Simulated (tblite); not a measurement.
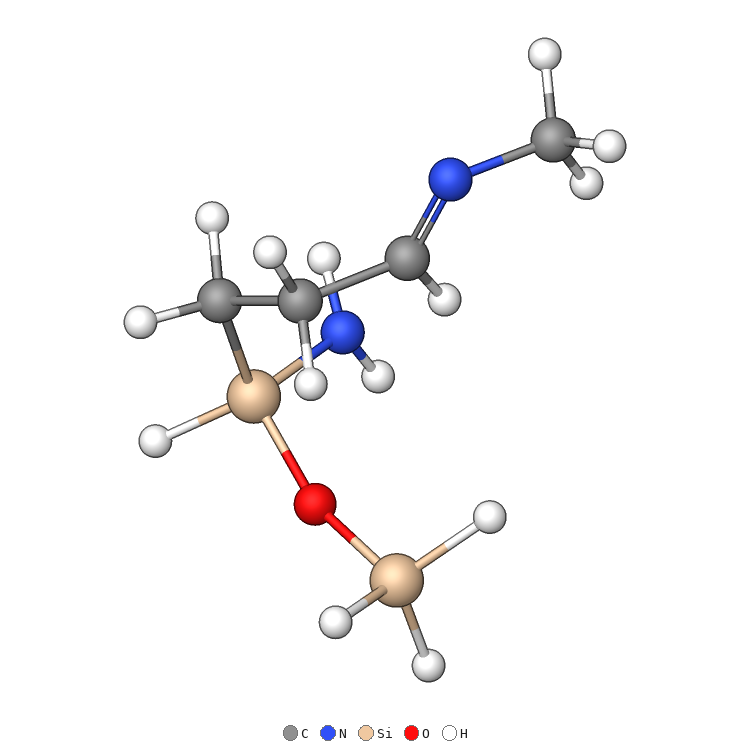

Source: calculation with tblite.

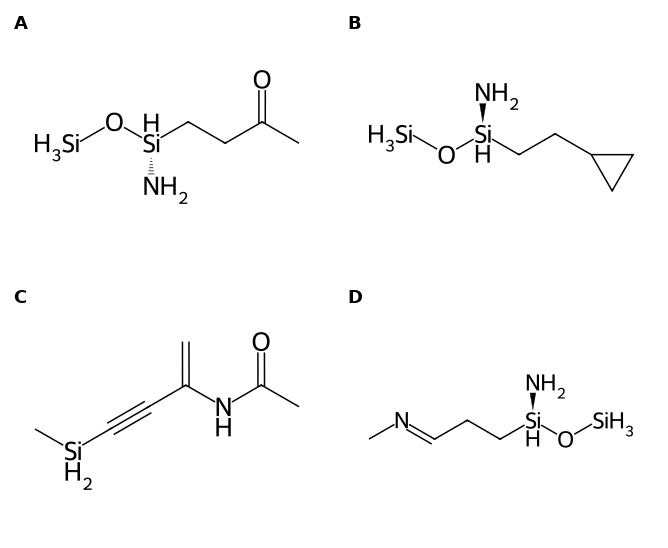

The first picture shows one of the molecules drawn in the second. Which?

Answer. D, `C/N=C/CC[Si@@H](N)O[SiH3]`.

Run times: 4 timed runs behind this (inputs of 21 to 24 atoms) needed 0.92 to 1.1 s of wall time each, on one thread of Arm Neoverse V2. The hosts were shared with other jobs.
